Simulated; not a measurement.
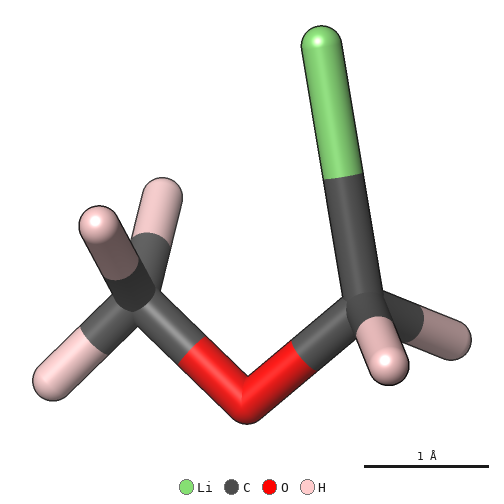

The structure as it stands in the input.

The calculation was set up as follows.

```yaml
crystal:
  periodic: [false, false, false]
  atoms:
    - {symbol: Li, position_ang: [-1.122464, 1.680997, 0.441913]}
    - {symbol: C, position_ang: [0.589732, 0.704827, -0.389373]}
    - {symbol: O, position_ang: [0.702439, -0.590081, -0.332547]}
    - {symbol: C, position_ang: [-0.360222, -0.816544, 0.274940]}
    - {symbol: H, position_ang: [0.651657, 0.775218, -1.499227]}
    - {symbol: H, position_ang: [1.540550, 0.930764, 0.150468]}
    - {symbol: H, position_ang: [-0.429437, -0.361099, 1.381551]}
    - {symbol: H, position_ang: [-0.209648, -1.805455, 0.283876]}
    - {symbol: H, position_ang: [-1.362608, -0.518627, -0.311601]}
basis:
  gaussian: {orbitals: def2-SVP}
hamiltonian: {xc: pbe, dispersion: d4}
relax: {f_tol: 0.03, max_steps: 250}
```

It was started with:

```sh
dft run in.yaml --threads 2 --pin off --events-out ev --progress --plain --max-ram 4352MiB
```

What the program printed (its end):

```
885 factors; their error is unknown
mean field -4396.82274040 eV, -161.5802554363 hartree, gradient 1.7e-5 eV, S^2 0.000000; 1 other end points of the search recorded, 0 dependent functions left out
the calculation of the forces begins
reference -4396.82279598 eV, -161.5802574788 hartree; 14, 14 occupied and 62, 62 virtual orbitals, 885 factors
Total energy: -4396.94683104 eV, -161.5848156831 hartree
Atom 0 at    -0.904943     1.250252    -1.719186 Å, force    -0.008740    -0.006920    -0.005035 eV/Å
Atom 1 at     0.534854     1.172193    -0.432217 Å, force    -0.008038    -0.002162    -0.005630 eV/Å
Atom 2 at    -0.474501     0.067629    -0.474765 Å, force    -0.001886    -0.003525     0.003038 eV/Å
Atom 3 at    -0.332151    -0.978347     0.457601 Å, force    -0.014390     0.001119    -0.014734 eV/Å
Atom 4 at     1.539533     0.706000    -0.580600 Å, force     0.015419    -0.006422     0.002323 eV/Å
Atom 5 at     0.521492     1.590675     0.603924 Å, force     0.001800     0.005973     0.016514 eV/Å
Atom 6 at     0.652247    -1.490079     0.340159 Å, force     0.007015    -0.002524    -0.003028 eV/Å
Atom 7 at    -1.143919    -1.722720     0.301093 Å, force     0.006391     0.010474    -0.000356 eV/Å
Atom 8 at    -0.392612    -0.595603     1.503991 Å, force     0.002428     0.003987     0.006908 eV/Å
Dipole moment:    -0.636774    -0.197047    -0.389142 e Å
```

Run time: the calculation behind this (9 atoms in its input) took 47 s (wall time) on 2 threads of Arm Neoverse V2. The host was shared with other jobs. The program was a development build.
